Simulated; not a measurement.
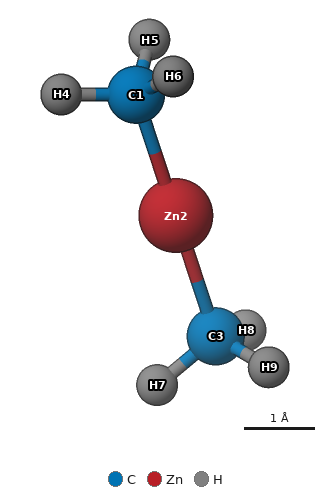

The structure as given in the input (ball-and-stick view, seen at an oblique angle; atoms are numbered from 1 in the order of the input). Sticks mark near contacts. Bond lengths as drawn: C–H 1.09 Å and C–Zn 1.94 Å.

# Run report: C₂H₆Zn, geometry relaxation

System: C₂H₆Zn, SMILES [CH3][Zn][CH3].
Method: HF/6-31G*, RHF.

The geometry comes from this level: PBE0-D4/def2-TZVP. Figures and captions count atoms from 1; the log counts them from 0 in places.

What the program printed
```
The last accepted step is kept in runs//last_step.txt (removed where the run ends without a failure and the disk answers)
Functional definition: HF
  name "HF"
  exchange = exact_x
  correlation = 0
885 factors; integrals over basis functions are off by at most 4.2e-4 eV
mean field evaluation 1: about -50521.2330 eV, gradient 2.9e1 eV
mean field evaluation 2: about -50521.2674 eV, gradient 2.9e1 eV
mean field evaluation 4: about -50523.3121 eV, gradient 3.8e0 eV
mean field evaluation 8: about -50523.3420 eV, gradient 4.9e-4 eV
mean field -50523.34198427 eV, -1856.6985719708 hartree, gradient 2.4e-5 eV, S^2 0.000000; 0 other end points of the search recorded, 0 dependent functions left out
the calculation of the forces begins
reference -50523.34198427 eV, -1856.6985719708 hartree; 24, 24 occupied and 54, 54 virtual orbitals, 885 factors
relax step   1: F+E_penalty+E_count = -50523.34198427 eV  Δ(F+E_penalty+E_count) = +0.000e0 eV  max|allowed force component| = 2.316e-1 eV/Å  Δτ_max = 0.0000 Å  (31 SCF iters, accepted)
these checks for a lower state are left out or cut short: starts, cluster_reference, orbital_swaps, neighbouring_geometries, increment
885 factors; integrals over basis functions are off by at most 4.2e-4 eV
mean field evaluation 16: about -50523.3642 eV, gradient 3.1e-4 eV
mean field -50523.36420418 eV, -1856.6993885374 hartree, gradient 8.1e-6 eV, S^2 0.000000; 0 other end points of the search recorded, 0 dependent functions left out
the calculation of the forces begins
reference -50523.36420418 eV, -1856.6993885374 hartree; 24, 24 occupied and 54, 54 virtual orbitals, 885 factors
relax step   2: F+E_penalty+E_count = -50523.36420418 eV  Δ(F+E_penalty+E_count) = -2.222e-2 eV  max|allowed force component| = 1.399e-1 eV/Å  Δτ_max = 0.0373 Å  (31 SCF iters, accepted)
these checks for a lower state are left out or cut short: starts, cluster_reference, orbital_swaps, neighbouring_geometries, increment
885 factors; integrals over basis functions are off by at most 4.1e-4 eV
mean field -50523.36593513 eV, -1856.6994521485 hartree, gradient 2.7e-5 eV, S^2 0.000000; 0 other end points of the search recorded, 0 dependent functions left out
the calculation of the forces begins
reference -50523.36593513 eV, -1856.6994521485 hartree; 24, 24 occupied and 54, 54 virtual orbitals, 885 factors
relax step   3: F+E_penalty+E_count = -50523.36593513 eV  Δ(F+E_penalty+E_count) = -1.731e-3 eV  max|allowed force component| = 4.056e-2 eV/Å  Δτ_max = 0.0128 Å  (24 SCF iters, accepted)
these checks for a lower state are left out or cut short: starts, cluster_reference, orbital_swaps, neighbouring_geometries, increment
885 factors; integrals over basis functions are off by at most 4.1e-4 eV
mean field -50523.36603853 eV, -1856.6994559486 hartree, gradient 1.7e-5 eV, S^2 0.000000; 0 other end points of the search recorded, 0 dependent functions left out
the calculation of the forces begins
reference -50523.36603853 eV, -1856.6994559486 hartree; 24, 24 occupied and 54, 54 virtual orbitals, 885 factors
relax step   4: F+E_penalty+E_count = -50523.36603853 eV  Δ(F+E_penalty+E_count) = -1.034e-4 eV  max|allowed force component| = 5.146e-4 eV/Å  Δτ_max = 0.0018 Å  (24 SCF iters, accepted)
885 factors; integrals over basis functions are off by at most 4.1e-4 eV
mean field evaluation 32: about -50523.3660 eV, gradient 1.7e-5 eV
```

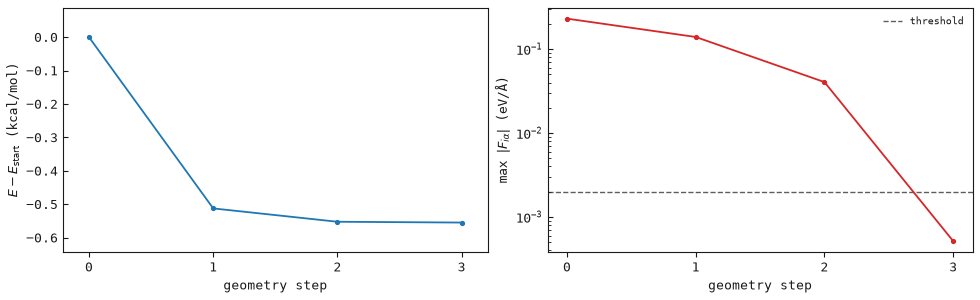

Progress of the relaxation, step by step (the first geometry is step 0 here and step 1 in the log).

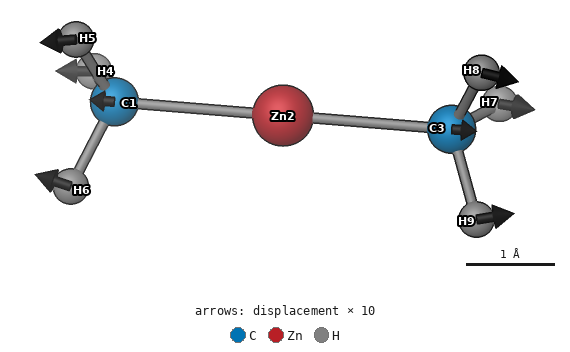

The starting structure with the displacements as black arrows, magnified 10 times (ball-and-stick view, seen at a tilt). The two geometries are laid on each other by the best rigid fit. Over 3 geometry steps the energy falls by 0.55 kcal/mol. The largest force component goes from 0.23 to 0.00052 eV/Å. The largest moves after the best rigid fit, 0.045 Å, are those of H4, H5, H6, H7, H8 and H9. By element the largest moves are H 0.045 Å, C 0.030 Å. Zn stays in place. Distances before and after: C1–Zn2 1.943 → 1.972 Å, C1–H4 1.093 → 1.088 Å. (Atoms are counted from 1 in the order of the input.)

```
mean field -50523.36603853 eV, -1856.6994559486 hartree, gradient 1.7e-5 eV, S^2 0.000000; 1 other end points of the search recorded, 0 dependent functions left out
the calculation of the forces begins
reference -50523.36603853 eV, -1856.6994559486 hartree; 24, 24 occupied and 54, 54 virtual orbitals, 885 factors
Total energy: -50523.36603853 eV, -1856.6994559486 hartree
Atom 0 at    -0.948773     1.320552    -1.103621 Å, force    -0.000128     0.000171    -0.000151 eV/Å
Atom 1 at     0.009869    -0.005117    -0.001911 Å, force    -0.000019    -0.000008     0.000007 eV/Å
Atom 2 at     0.968448    -1.330814     1.099819 Å, force     0.000124    -0.000176     0.000150 eV/Å
Atom 3 at    -1.820656     0.890473    -1.592582 Å, force     0.000433     0.000077     0.000280 eV/Å
Atom 4 at    -0.317519     1.730820    -1.889386 Å, force    -0.000169    -0.000273     0.000410 eV/Å
Atom 5 at    -1.302835     2.162709    -0.512317 Å, force     0.000216    -0.000445    -0.000150 eV/Å
Atom 6 at     0.495604    -2.310242     1.062796 Å, force     0.000120     0.000502    -0.000065 eV/Å
Atom 7 at     1.997535    -1.465449     0.772584 Å, force    -0.000490     0.000164     0.000034 eV/Å
Atom 8 at     1.006828    -1.039132     2.147520 Å, force    -0.000087    -0.000012    -0.000515 eV/Å
Dipole moment:     0.000014     0.000007    -0.000004 e Å
```

Trajectory as extended XYZ (Å, eV, eV/Å), 4 frames, from step=1 to step=4
```
9
Properties=species:S:1:pos:R:3:forces:R:3 step=1 energy=-50523.34198
C    -0.9343    1.3006   -1.0870   -0.1659   0.2295  -0.1940
Zn    0.0101   -0.0050   -0.0020   -0.0001  -0.0001   0.0002
C     0.9540   -1.3108    1.0832    0.1672  -0.2316   0.1922
H    -1.8069    0.8537   -1.5710    0.1313   0.1967   0.0323
H    -0.2877    1.7032   -1.8714   -0.2169   0.0022   0.1019
H    -1.2834    2.1397   -0.4793    0.0110  -0.0957  -0.2165
H     0.4673   -2.2887    1.0356    0.1796   0.1297   0.0894
H     1.9855   -1.4349    0.7426   -0.1677  -0.0659   0.1565
H     0.9839   -1.0040    2.1322    0.0614  -0.1647  -0.1619
9
Properties=species:S:1:pos:R:3:forces:R:3 step=2 energy=-50523.36420
C    -0.9434    1.3132   -1.0975   -0.1008   0.1392  -0.1167
Zn    0.0100   -0.0050   -0.0020   -0.0001   0.0000   0.0001
C     0.9631   -1.3234    1.0936    0.1010  -0.1399   0.1162
H    -1.8167    0.8854   -1.5881    0.0234   0.0031   0.0158
H    -0.3141    1.7256   -1.8850   -0.0091  -0.0152   0.0224
H    -1.2990    2.1574   -0.5082    0.0120  -0.0240  -0.0073
H     0.4920   -2.3048    1.0585    0.0057   0.0275  -0.0044
H     1.9936   -1.4603    0.7686   -0.0267   0.0093   0.0018
H     1.0030   -1.0341    2.1430   -0.0054   0.0000  -0.0279
9
Properties=species:S:1:pos:R:3:forces:R:3 step=3 energy=-50523.36594
C    -0.9496    1.3218   -1.1046    0.0293  -0.0405   0.0337
Zn    0.0099   -0.0051   -0.0019   -0.0001   0.0000   0.0000
C     0.9693   -1.3320    1.1008   -0.0293   0.0406  -0.0337
H    -1.8208    0.8903   -1.5926   -0.0128   0.0018  -0.0098
H    -0.3174    1.7308   -1.8895    0.0018   0.0100  -0.0126
H    -1.3028    2.1628   -0.5121   -0.0078   0.0142   0.0008
H     0.4955   -2.3104    1.0627   -0.0003  -0.0155   0.0046
H     1.9977   -1.4654    0.7725    0.0143  -0.0073   0.0018
H     1.0067   -1.0390    2.1477    0.0047  -0.0032   0.0152
9
Properties=species:S:1:pos:R:3:forces:R:3 step=4 energy=-50523.36604
C    -0.9488    1.3206   -1.1036   -0.0001   0.0002  -0.0002
Zn    0.0099   -0.0051   -0.0019    0.0000   0.0000   0.0000
C     0.9684   -1.3308    1.0998    0.0001  -0.0002   0.0001
H    -1.8207    0.8905   -1.5926    0.0004   0.0001   0.0003
H    -0.3175    1.7308   -1.8894   -0.0002  -0.0003   0.0004
H    -1.3028    2.1627   -0.5123    0.0002  -0.0004  -0.0001
H     0.4956   -2.3102    1.0628    0.0001   0.0005  -0.0001
H     1.9975   -1.4654    0.7726   -0.0005   0.0002   0.0000
H     1.0068   -1.0391    2.1475   -0.0001   0.0000  -0.0005
```

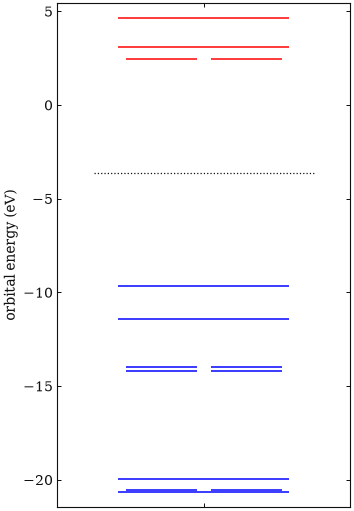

Orbital energies near the frontier; the dotted line parts filled from empty levels, and levels within 0.02 eV of each other stand side by side. Highest filled −9.65 eV, lowest empty 2.44 eV, 12.09 eV apart.

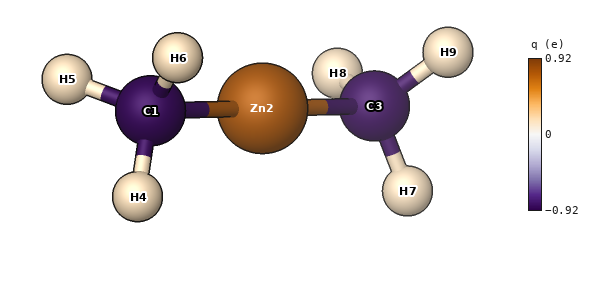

Mulliken charges, as the colour of each atom (ball-and-stick view, seen at a tilt; atoms are numbered from 1 in the order of the input). By element: C −0.88, Zn +0.77 and H +0.16 e.

This output came from the following input.

The input
```yaml
crystal:
  periodic: [false, false, false]
  atoms:
    - {symbol: C, position_ang: [-0.934300, 1.300600, -1.087000]}
    - {symbol: Zn, position_ang: [0.010100, -0.005000, -0.002000]}
    - {symbol: C, position_ang: [0.954000, -1.310800, 1.083200]}
    - {symbol: H, position_ang: [-1.806900, 0.853700, -1.571000]}
    - {symbol: H, position_ang: [-0.287700, 1.703200, -1.871400]}
    - {symbol: H, position_ang: [-1.283400, 2.139700, -0.479300]}
    - {symbol: H, position_ang: [0.467300, -2.288700, 1.035600]}
    - {symbol: H, position_ang: [1.985500, -1.434900, 0.742600]}
    - {symbol: H, position_ang: [0.983900, -1.004000, 2.132200]}
basis:
  gaussian:
    orbitals: "6-31G*"
output: {orbitals: {seedname: orbitals}}
hamiltonian:
  xc: hf
relax:
  f_tol: 0.002
```

Launch command:
```bash
dft run job.yaml --threads 1 --pin off --max-ram 3480MiB --events-out events.jsonl --progress --plain --runs-dir runs
```

Key numbers

| quantity | value |
| --- | --- |
| outcome | converged |
| total energy | −1856.699456 hartree |
| basis functions | 78 |
| largest force | 0.001 eV/Å |
| SCF solution under orbital rotations | stable |
| HOMO | −9.65 eV |
| LUMO | 2.44 eV |
| dipole moment | 0.00 D |
| hardware | 1 thread of Intel Xeon @ 2.50GHz (Skylake/Cascade Lake), 32 GiB of memory available, shared host |
| wall time | 14 s |
| peak memory | 0.17 GiB |
